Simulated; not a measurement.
| atom | x (Å) | y (Å) | z (Å) |
| --- | --- | --- | --- |
| C | -1.2345 | -0.5285 | -0.7913 |
| C | -0.7341 | 0.7793 | -0.7804 |
| C | 0.3999 | 1.1749 | -0.0605 |
| F | 1.6537 | -2.6580 | 1.8916 |
| O | -0.7703 | -1.5331 | -0.1813 |
| O | 1.1354 | 0.4530 | 0.6708 |
| Zn | 0.8076 | -1.4397 | 0.9439 |
| H | -2.1400 | -0.7170 | -1.3998 |
| H | -1.2586 | 1.5342 | -1.3670 |
| H | 0.6966 | 2.2392 | -0.1316 |

Geometry: PBE0-D4/def2-SVP.

The calculation used isolated molecule in a Gaussian basis; Kohn-Sham density functional theory, functional PBE0.

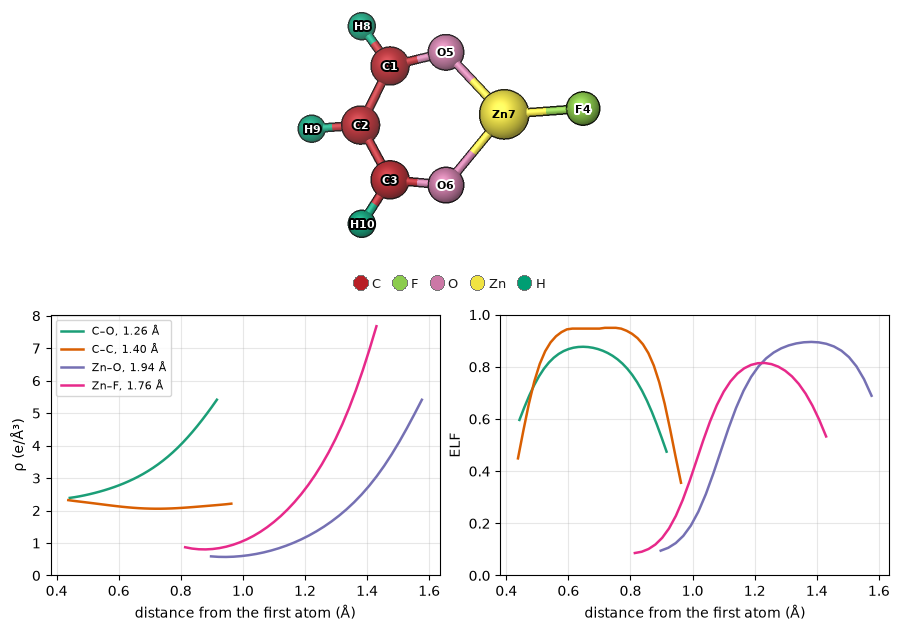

C₃H₃FO₂Zn (SMILES [F][Zn-]1[O]C=CC=[O+]1). Total electron density and ELF along straight lines between neighbouring atoms. The curves leave out the atomic cores. The structure is drawn too.

Q: What can be read from the curves?

A: C–O (1.26 Å): ρ is about 2.9 e/Å³ halfway; the ELF peaks at about 0.90 between the atoms: a polar covalent bond.
C–C (1.40 Å): ρ is about 2.1 e/Å³ halfway; the ELF peaks at about 0.95 between the atoms: localised, covalent bonding.
Zn–O (1.94 Å): the density is about 0.58 e/Å³ at the midpoint; the ELF peaks at about 0.90 in the valence shell of O, 0.6 Å from its nucleus, and is about 0.15 at the midpoint.
Zn–F (1.76 Å): ρ is about 0.8 e/Å³ halfway; the ELF peaks at about 0.80 in the valence shell of F, 0.5 Å from its nucleus, and is about 0.10 at the midpoint.

Run time: the run behind this (10 atoms in its input) needed 8.7 s of wall time on 2 threads of Arm Neoverse V1. Launch command: `dft run input.yaml --threads 2 --pin off --max-ram 6090MiB --events-out events.jsonl --progress --plain --runs-dir runs`. The host was shared with other jobs. The program was a development build.
